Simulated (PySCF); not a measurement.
## Electronic structure of C₄H₉N (SMILES C=C(C)CN) in real space

Input

```
{"job": {"kind": "sp", "xc": "wB97X", "basis": "def2-TZVP", "d3": "d3bj", "grid": 2}, "charge": 0, "multiplicity": 1}
C     -0.932977     1.405911    -0.659610
C     -0.460246     0.227650    -0.237691
C     -1.292852    -0.769468     0.508338
C      0.973089    -0.169360    -0.488469
N      1.661109    -0.456137     0.758059
H     -1.972695     1.700134    -0.490039
H     -0.294155     2.113243    -1.196933
H     -2.292971    -0.379203     0.741916
H     -0.783831    -1.059738     1.439723
H     -1.409945    -1.693410    -0.083714
H      0.974705    -1.096497    -1.090209
H      1.453411     0.609952    -1.115078
H      1.794303     0.402804     1.288304
H      2.586033    -0.839115     0.579562
```

Launched as:

```sh
OMP_NUM_THREADS=1 python redox_run.py task.json out
```

Geometry: PBE0-D3(BJ)/def2-SVP.

All numbers below come from DFT single point, gas phase, functional wB97X in PySCF 2.14.0, density-fitted response routines.

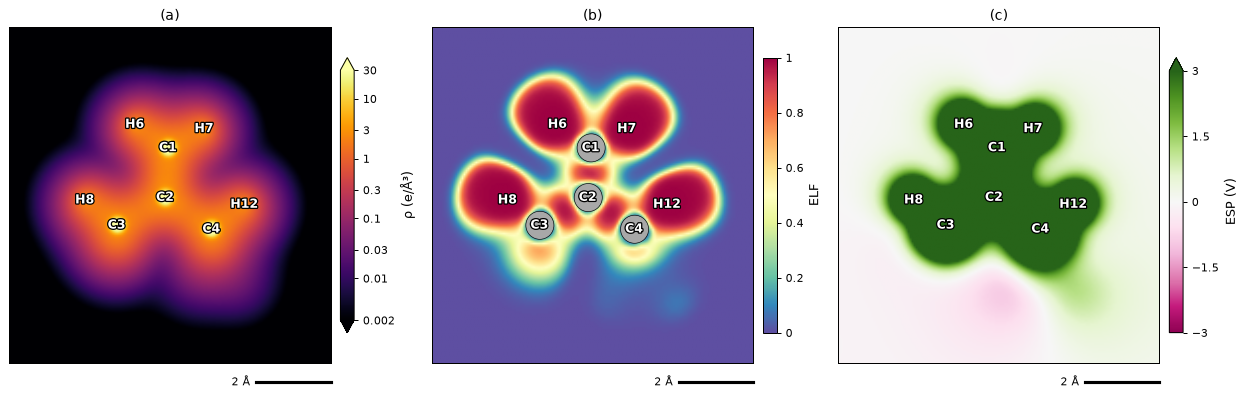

Figure 1. (a) total electron density; (b) ELF; (c) molecular electrostatic potential on the plane of atoms C1, C2 and C3. Grey discs cover the atomic cores in the ELF map.

### Interpret the plot.

Atoms in the plane: C and H.
C–C (1.34 Å): ρ is about 2.4 e/Å³ halfway; the ELF peaks at about 0.95 between the atoms; a multiple bond.
C–C (1.50 Å): the density is about 1.8 e/Å³ at the midpoint; the ELF peaks at about 0.95 between the atoms (a covalent bond).
C–H (1.09 Å): ρ is about 2 e/Å³ halfway; the ELF climbs to about 1 towards the hydrogen, as it does in any bond to H; a covalent bond by its length.
In this plane, outside the dense part of the molecule, the potential is most negative (−0.9 V) near N5, which lies off the plane.

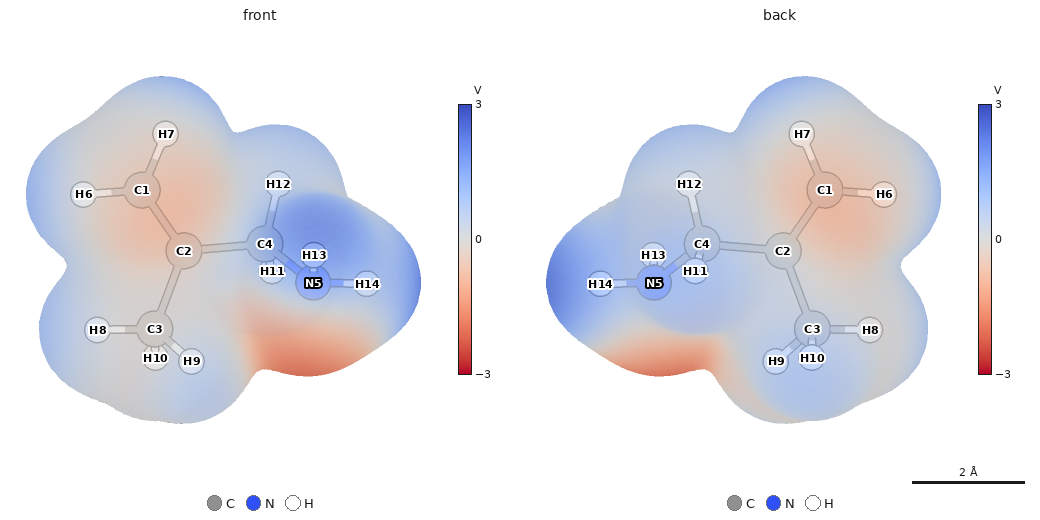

Figure 2. The molecular electrostatic potential painted on the density surface at 0.004 e/bohr³, seen from the front and from behind; red is negative and blue positive.

### Which sites attract a positive test charge, and which a negative one?

A positive charge is drawn to the negative regions and a negative charge to the positive ones. The most negative region (about −1.9 V) lies over N5, the most positive (about +2.1 V) over H13 and H14. N5 is a likely acceptor of a hydrogen bond.

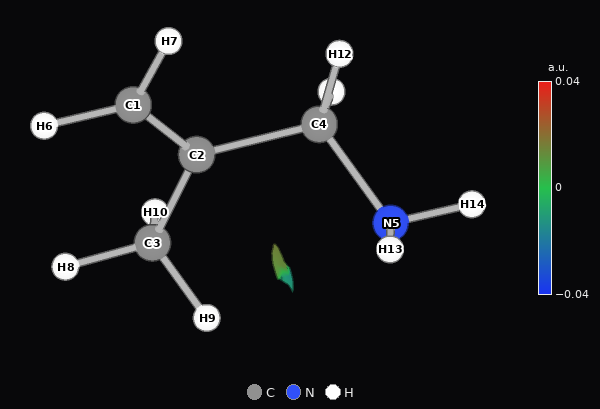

Figure 3. Non-covalent interaction (NCI) plot: the surface where the reduced density gradient is 0.4, for densities under 0.05 a.u., coloured by sign(λ₂)ρ; seen at an oblique angle.

### Identify the weak interactions.

Between H9 and C3 on one side and N5 and C4 on the other: a weak contact, attractive (blue-green) on one side and crowded (olive to red) on the other.

Time and hardware: the PySCF run behind this (14 atoms in its input) needed 26 s on one thread of Arm Neoverse N1, with a peak memory of 0.7 GiB. The host was shared, so the time is rough.
